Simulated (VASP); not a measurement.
**Single-point calculation of CdTe**

The run: single-point calculation of CdTe (F-43m, 2 atoms in the cell). Method and program: DFT, plane waves, PAW, settings varied from a PBE run (VASP 6.6.1).

The structure was built on a prototype by a generator. The geometry comes from this level: r2SCAN (a point of a series of strains).

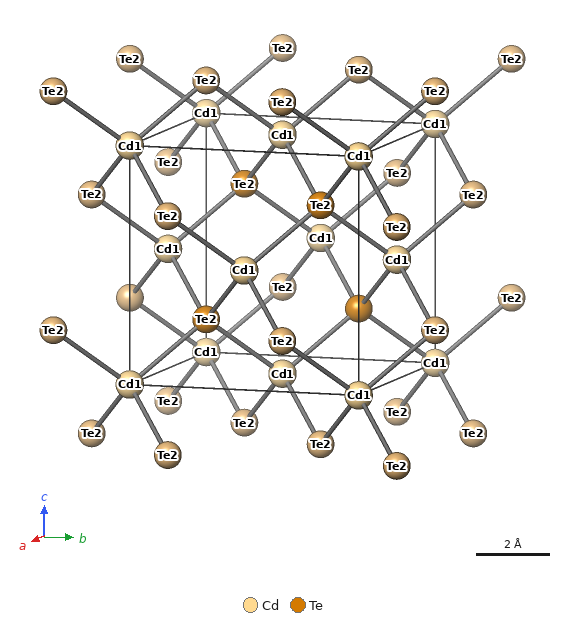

**Figure 1.** The structure (ball-and-stick view of the cell 4 times as large as that of the calculation, set on its symmetry axes, seen slightly off an axis; neighbours outside the cell are drawn fainter; atoms are numbered from 1 in the order of the input). Near neighbours in the crystal (not all of them lie inside the picture): Cd has 4 Te at 2.87 Å; Te has 4 Cd at 2.87 Å.

**Results in brief**

- outcome: converged
- space group (tolerance 0.01 Å): F-43m (216)
- electrons treated: 18
- free energy: −4.8091 eV
- Fermi energy: 2.342 eV
- band gap: 0.57 eV
- pressure: 0.03 GPa
- largest force (length of the vector): under 0.001 eV/Å
- hardware: 1 CPU thread, shared host
- wall time: 18 s
- peak memory: 0.21 GiB

**Notes**

Settings chosen away from the usual ones: NBANDS changed; ISMEAR = 0; SIGMA = 0.5. These settings are looser than, or depart from, a standard set-up, so the numbers are not reference values for this system.

**INCAR**
```
ENCUT = 520.000000
EDIFF = 1.00e-07
GGA = PE
PREC = Accurate
IBRION = -1
ISIF = 2
NELM = 120
NSW = 0
LASPH = .TRUE.
LCHARG = .FALSE.
LWAVE = .FALSE.
LREAL = .FALSE.
NBANDS = 13
ISMEAR = 0
SIGMA = 0.5
```

**KPOINTS**
```
KPOINTS created by Atomic Simulation Environment
0
Gamma
6 6 6
0 0 0
```

**POSCAR**
```
Cd Te
 1.0000000000000000
     0.0000000000000000    3.3127546673000001    3.3127546673000001
     3.3127546673000001    0.0000000000000000    3.3127546673000001
     3.3127546673000001    3.3127546673000001    0.0000000000000000
 Cd  Te
   1   1
Cartesian
  0.0000000000000000  0.0000000000000000  0.0000000000000000
  1.6563773336500001  1.6563773336500001  1.6563773336500001
```

Run as:
```bash
mpirun -np 1 vasp_std
```

**OSZICAR**
```
N       E                     dE             d eps       ncg     rms          rms(c)
DAV:   1     0.986435420386E+02    0.98644E+02   -0.82157E+03   424   0.117E+03
DAV:   2    -0.100953456206E+01   -0.99653E+02   -0.95979E+02   471   0.271E+02
DAV:   3    -0.500349793808E+01   -0.39940E+01   -0.39798E+01   496   0.565E+01
DAV:   4    -0.504441611150E+01   -0.40918E-01   -0.40915E-01   591   0.503E+00
DAV:   5    -0.504468093977E+01   -0.26483E-03   -0.26483E-03   496   0.319E-01    0.491E+00
DAV:   6    -0.482242730819E+01    0.22225E+00   -0.46772E-01   466   0.857E+00    0.412E+00
DAV:   7    -0.480775012654E+01    0.14677E-01   -0.11310E-01   461   0.243E+00    0.165E+00
DAV:   8    -0.480858793029E+01   -0.83780E-03   -0.95497E-03   446   0.133E+00    0.474E-01
DAV:   9    -0.480894144366E+01   -0.35351E-03   -0.99193E-04   471   0.355E-01    0.996E-02
DAV:  10    -0.480900864109E+01   -0.67197E-04   -0.12400E-04   451   0.117E-01    0.525E-02
DAV:  11    -0.480905415596E+01   -0.45515E-04   -0.85978E-05   439   0.618E-02    0.339E-02
DAV:  12    -0.480905290096E+01    0.12550E-05   -0.36452E-06   507   0.163E-02    0.185E-02
DAV:  13    -0.480905279594E+01    0.10502E-06   -0.68129E-07   436   0.458E-03    0.110E-02
DAV:  14    -0.480905284539E+01   -0.49448E-07   -0.77442E-07   451   0.591E-03
   1 F= -.48090528E+01 E0= -.48062925E+01  d E =-.552073E-02
```

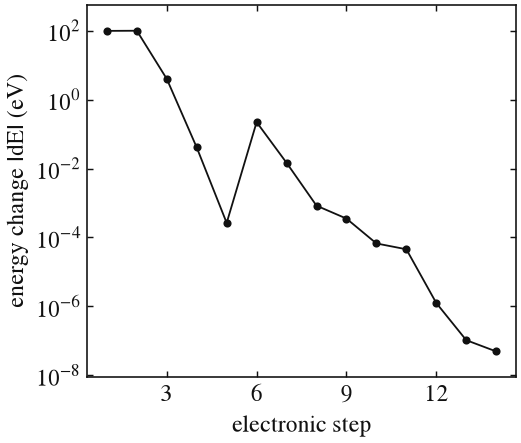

**Figure 2.** Convergence of the self-consistent field: energy change |dE| against the electronic step. It takes 14 electronic steps. The density is held fixed in the first few steps, and dE rises again when its update begins.

**Parts of OUTCAR**
```
k-points           NKPTS =     16   k-points in BZ     NKDIM =     16   number of bands    NBANDS=     13

   NELECT =      18.0000    total number of electrons

   dimension x,y,z NGX =    36 NGY =   36 NGZ =   36
   dimension x,y,z NGXF=    72 NGYF=   72 NGZF=   72

  energy-cutoff  :      520.00
  volume of cell :       72.71
      direct lattice vectors                 reciprocal lattice vectors
     0.000000000  3.312754667  3.312754667    -0.150931792  0.150931792  0.150931792
     3.312754667  0.000000000  3.312754667     0.150931792 -0.150931792  0.150931792
     3.312754667  3.312754667  0.000000000     0.150931792  0.150931792 -0.150931792

 k-points in reciprocal lattice and weights: KPOINTS created by Atomic Simulation Env
   0.00000000  0.00000000  0.00000000       0.005
   0.16666667  0.00000000  0.00000000       0.037
   0.33333333  0.00000000  0.00000000       0.037
   0.50000000  0.00000000  0.00000000       0.019
   0.16666667  0.16666667  0.00000000       0.028
   0.33333333  0.16666667  0.00000000       0.111
   0.50000000  0.16666667  0.00000000       0.111
  -0.33333333  0.16666667  0.00000000       0.111
  -0.16666667  0.16666667  0.00000000       0.056
   0.33333333  0.33333333  0.00000000       0.028
   0.50000000  0.33333333  0.00000000       0.111
  -0.33333333  0.33333333  0.00000000       0.056
   0.50000000  0.50000000  0.00000000       0.014
   0.50000000  0.33333333  0.16666667       0.111
  -0.33333333  0.33333333  0.16666667       0.111
  -0.33333333  0.50000000  0.16666667       0.056

 E-fermi :   2.3418

 k-point     1 :       0.0000    0.0000    0.0000
  band No.  band energies     occupation
      1      -9.0458      2.00000
      2      -6.3105      2.00000
      3      -6.3105      2.00000
      4      -6.3105      2.00000
      5      -6.0960      2.00000
      6      -6.0960      2.00000
      7       1.7711      1.89352
      8       1.7711      1.89352
      9       1.7711      1.89352
     10       2.3433      0.99653
     11       6.4108      0.00000
     12       6.4108      0.00000
     13       6.4108      0.00000

 k-point     2 :       0.1667    0.0000    0.0000
  band No.  band energies     occupation
      1      -8.9607      2.00000
      2      -6.2952      2.00000
      3      -6.2952      2.00000
      4      -6.2338      2.00000
      5      -6.0968      2.00000
      6      -6.0968      2.00000
      7       0.1147      2.00000
      8       1.5727      1.97038
      9       1.5727      1.97038
     10       3.4665      0.00147
     11       6.4664      0.00000
     12       6.7199      0.00000
     13       6.7199      0.00000

 k-point     3 :       0.3333    0.0000    0.0000
  band No.  band energies     occupation
      1      -8.7915      2.00000
      2      -6.2688      2.00000
      3      -6.2688      2.00000
      4      -6.0934      2.00000
      5      -6.0934      2.00000
      6      -5.9925      2.00000
      7      -1.5552      2.00000
      8       1.2363      1.99823
      9       1.2363      1.99823
     10       3.6134      0.00032
     11       6.9996      0.00000
     12       6.9996      0.00000
     13       7.8512      0.00000

 k-point     4 :       0.5000    0.0000    0.0000
  band No.  band energies     occupation
      1      -8.7088      2.00000
      2      -6.2584      2.00000
      3      -6.2584      2.00000
      4      -6.0885      2.00000
      5      -6.0885      2.00000
      6      -5.7944      2.00000
      7      -2.2924      2.00000
      8       1.0890      1.99961
      9       1.0890      1.99961
     10       3.5214      0.00085
     11       6.9783      0.00000
     12       6.9783      0.00000
     13       8.7740      0.00000

 k-point     5 :       0.1667    0.1667    0.0000
  band No.  band energies     occupation
      1      -8.9327      2.00000
      2      -6.2796      2.00000
      3      -6.2796      2.00000
      4      -6.2319      2.00000
      5      -6.1019      2.00000
      6      -6.0896      2.00000
      7       0.0800      2.00000
      8       1.2441      1.99809
      9       1.2441      1.99809
     10       4.0466      0.00000
     11       5.5704      0.00000
     12       7.2725      0.00000
     13       7.2725      0.00000

 k-point     6 :       0.3333    0.1667    0.0000
  band No.  band energies     occupation
      1      -8.7926      2.00000
      2      -6.2585      2.00000
      3      -6.2499      2.00000
      4      -6.1314      2.00000
      5      -6.0848      2.00000
      6      -6.0173      2.00000
      7      -1.1682      2.00000
      8       0.7748      1.99999
      9       0.8813      1.99996
     10       4.4905      0.00000
     11       5.8302      0.00000
     12       7.4908      0.00000
     13       7.8125      0.00000

 k-point     7 :       0.5000    0.1667    0.0000
  band No.  band energies     occupation
      1      -8.6836      2.00000
      2      -6.2462      2.00000
      3      -6.2372      2.00000
      4      -6.1079      2.00000
      5      -6.0860      2.00000
      6      -5.7711      2.00000
      7      -2.1152      2.00000
      8       0.2963      2.00000
      9       0.8063      1.99999
     10       4.4392      0.00000
     11       6.4948      0.00000
     12       7.6702      0.00000
     13       8.2331      0.00000

 k-point     8 :      -0.3333    0.1667    0.0000
  band No.  band energies     occupation
      1      -8.7104      2.00000
      2      -6.2488      2.00000
      3      -6.2472      2.00000
      4      -6.0982      2.00000
      5      -6.0968      2.00000
      6      -5.8366      2.00000
      7      -1.8873      2.00000
      8       0.1807      2.00000
      9       1.0688      1.99968
     10       4.4690      0.00000
     11       6.7548      0.00000
     12       7.3825      0.00000
     13       7.9640      0.00000

 k-point     9 :      -0.1667    0.1667    0.0000
  band No.  band energies     occupation
      1      -8.8480      2.00000
      2      -6.2779      2.00000
      3      -6.2656      2.00000
      4      -6.1239      2.00000
      5      -6.1034      2.00000
      6      -6.0716      2.00000
      7      -0.7977      2.00000
      8       0.6731      2.00000
      9       1.4649      1.98687
     10       4.2532      0.00000
     11       6.4490      0.00000
     12       6.9379      0.00000
     13       7.2558      0.00000

 k-point    10 :       0.3333    0.3333    0.0000
  band No.  band energies     occupation
      1      -8.7113      2.00000
      2      -6.2133      2.00000
      3      -6.2133      2.00000
      4      -6.1626      2.00000
      5      -6.0769      2.00000
      6      -5.9164      2.00000
      7      -1.5056      2.00000
      8       0.4498      2.00000
      9       0.4498      2.00000
     10       4.5346      0.00000
     11       4.9410      0.00000
     12       8.9438      0.00000
     13       9.0861      0.00000

 k-point    11 :       0.5000    0.3333    0.0000
  band No.  band energies     occupation
      1      -8.6322      2.00000
      2      -6.2099      2.00000
      3      -6.1962      2.00000
      4      -6.1466      2.00000
      5      -6.0776      2.00000
      6      -5.7138      2.00000
      7      -2.0443      2.00000
      8      -0.1406      2.00000
      9       0.3299      2.00000
     10       4.6268      0.00000
     11       5.4651      0.00000
     12       8.6067      0.00000
     13       9.2958      0.00000

 k-point    12 :      -0.3333    0.3333    0.0000
  band No.  band energies     occupation
      1      -8.6325      2.00000
      2      -6.2261      2.00000
      3      -6.2118      2.00000
      4      -6.1169      2.00000
      5      -6.0914      2.00000
      6      -5.6677      2.00000
      7      -2.0633      2.00000
      8      -0.5523      2.00000
      9       0.6048      2.00000
     10       4.7978      0.00000
     11       6.7574      0.00000
     12       8.5033      0.00000
     13       8.6045      0.00000

 k-point    13 :       0.5000    0.5000    0.0000
  band No.  band energies     occupation
      1      -8.6061      2.00000
      2      -6.1776      2.00000
      3      -6.1776      2.00000
      4      -6.1748      2.00000
      5      -6.0705      2.00000
      6      -5.6763      2.00000
      7      -2.2272      2.00000
      8       0.1215      2.00000
      9       0.1215      2.00000
     10       4.4394      0.00000
     11       4.5173      0.00000
     12      10.2664      0.00000
     13      10.5658      0.00000

 k-point    14 :       0.5000    0.3333    0.1667
  band No.  band energies     occupation
      1      -8.6846      2.00000
      2      -6.2323      2.00000
      3      -6.2250      2.00000
      4      -6.1271      2.00000
      5      -6.0851      2.00000
      6      -5.8149      2.00000
      7      -1.7625      2.00000
      8      -0.0667      2.00000
      9       0.6114      2.00000
     10       5.1436      0.00000
     11       5.9508      0.00000
     12       7.1143      0.00000
     13       8.9847      0.00000

 k-point    15 :      -0.3333    0.3333    0.1667
  band No.  band energies     occupation
      1      -8.6325      2.00000
      2      -6.2254      2.00000
      3      -6.2133      2.00000
      4      -6.1149      2.00000
      5      -6.0925      2.00000
      6      -5.6673      2.00000
      7      -2.0917      2.00000
      8      -0.3566      2.00000
      9       0.3622      2.00000
     10       5.3045      0.00000
     11       6.4469      0.00000
     12       7.4179      0.00000
     13       9.0013      0.00000

 k-point    16 :      -0.3333    0.5000    0.1667
  band No.  band energies     occupation
      1      -8.6070      2.00000
      2      -6.2033      2.00000
      3      -6.2001      2.00000
      4      -6.1336      2.00000
      5      -6.0846      2.00000
      6      -5.6286      2.00000
      7      -2.1417      2.00000
      8      -0.1998      2.00000
      9      -0.0954      2.00000
     10       5.3530      0.00000
     11       5.6182      0.00000
     12       8.3224      0.00000
     13       8.6507      0.00000

  Total        0.0153941      0.0153941      0.0153941     -0.0000000      0.0000000      0.0000000
  in kB        0.3392089      0.3392089      0.3392089     -0.0000000      0.0000000      0.0000000
  external PRESSURE =       0.3392089 kB  Pullay stress =       0.0000000 kB

 POSITION                                       TOTAL-FORCE (eV/Angst)
 -----------------------------------------------------------------------------------
      0.00000      0.00000      0.00000         0.000000      0.000000      0.000000
      1.65638      1.65638      1.65638        -0.000000     -0.000000     -0.000000
 -----------------------------------------------------------------------------------
    total drift:                               -0.000000     -0.000000     -0.000001

  FREE ENERGIE OF THE ION-ELECTRON SYSTEM (eV)
  ---------------------------------------------------
  free  energy   TOTEN  =        -4.8090528454 eV

  energy  without entropy=       -4.8035321200  energy(sigma->0) =       -4.80629248
```

Hardware used: one MPI rank of Intel Xeon Platinum 8488C. The machine was shared with other jobs.
